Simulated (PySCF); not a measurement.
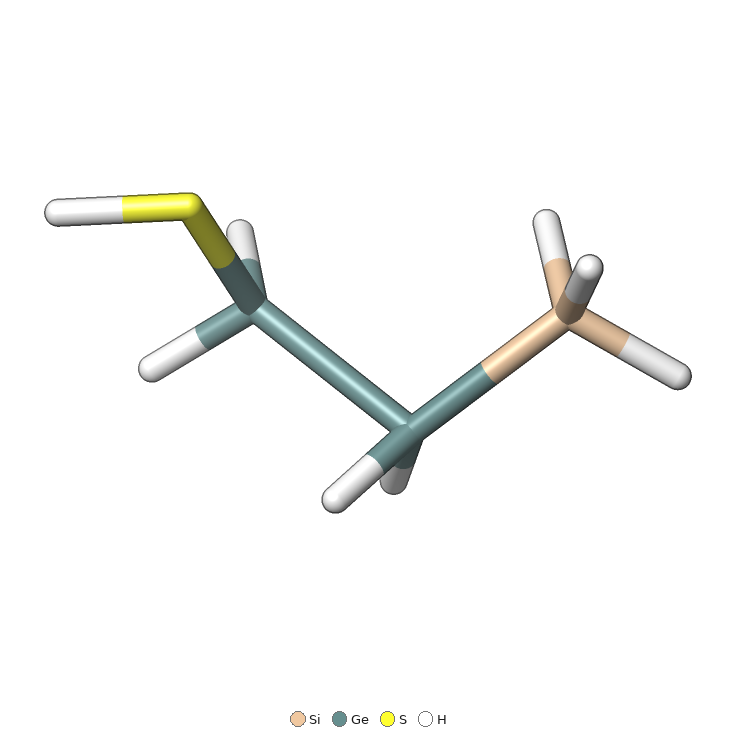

Geometry: a frame of a GFN2-xTB molecular-dynamics simulation, not a minimum. Level of theory: PBE0/pcSseg-1, gas phase (PySCF 2.14.0).

> Give the dipole moment at this level.

3.06 D.

> Give the HOMO energy (Kohn–Sham orbital) at this level.

−6.48 eV.

> Estimate the HOMO–LUMO gap.

4.84 eV.

Timing: the PBE0/pcSseg-1 NMR shielding run behind this (12 atoms in its input) took 49 s of wall time on one thread (processor not recorded).
